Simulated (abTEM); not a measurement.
# Electron beams through TaS₂ along [210]

TaS₂ (space group P3̄m1, No. 164), a = 3.398 Å and c = 6.731 Å. A parallel beam of 300 keV electrons enters along [210]; the intensities behind ever thicker crystals come from a multislice simulation (abTEM), averaged over 3 snapshots of vibrating atoms. Each diffracted beam stands for itself alone; its equivalents by symmetry are as strong.

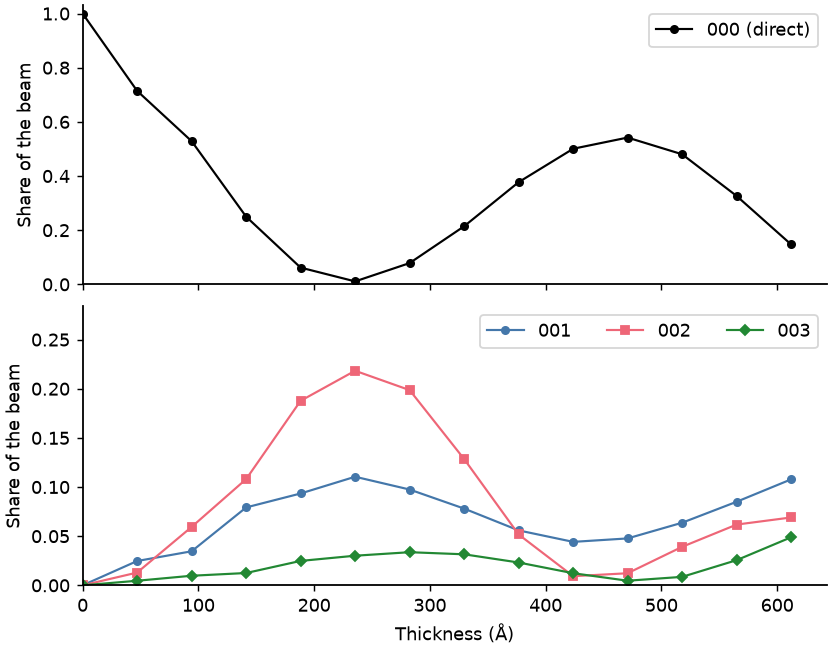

The direct beam falls to 1 % near 235 Å and is back at 54 % near 471 Å. Electrons scatter so strongly that those in the diffracted beams are scattered back again; in thick crystals intensity swings to and fro between the beams. The strongest diffracted beam, 002, reaches 21.8 % at 235 Å.

Measured cost: 52 s on 1 thread of Arm Neoverse V2, shared host (abTEM, diffraction pattern, TaS2).
